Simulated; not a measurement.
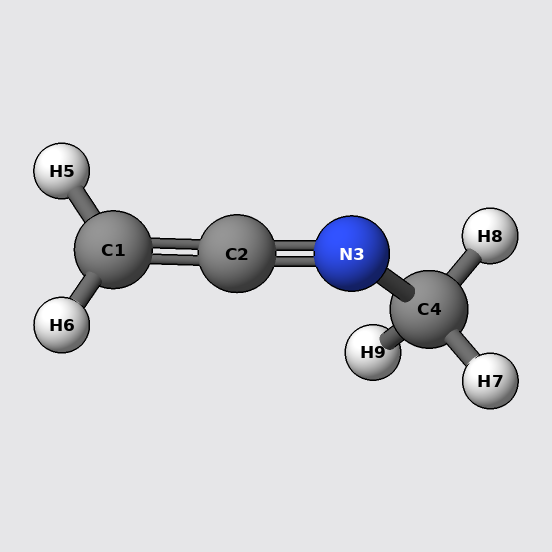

The questions are on Mulliken charges. The computed structure is the end point of a PBE0-D4/def2-TZVP optimisation. No frequency run is at hand to confirm it as a minimum. Properties computed with RKS PBE0-D4/def2-TZVP.

List the Mulliken charges.

```tsv
atom	value (e)
C1	−0.36
C2	0.00
N3	−0.12
C4	−0.23
H5	0.16
H6	0.16
H7	0.14
H8	0.14
H9	0.12
```

Mulliken values depend strongly on the basis set and can even reverse the polarity of a bond.

Run time: the PBE0-D4/def2-TZVP relaxation behind this (9 atoms in its input) took 34 s on 2 threads of Arm Neoverse V1. The host was shared with other jobs. The program was a development build.
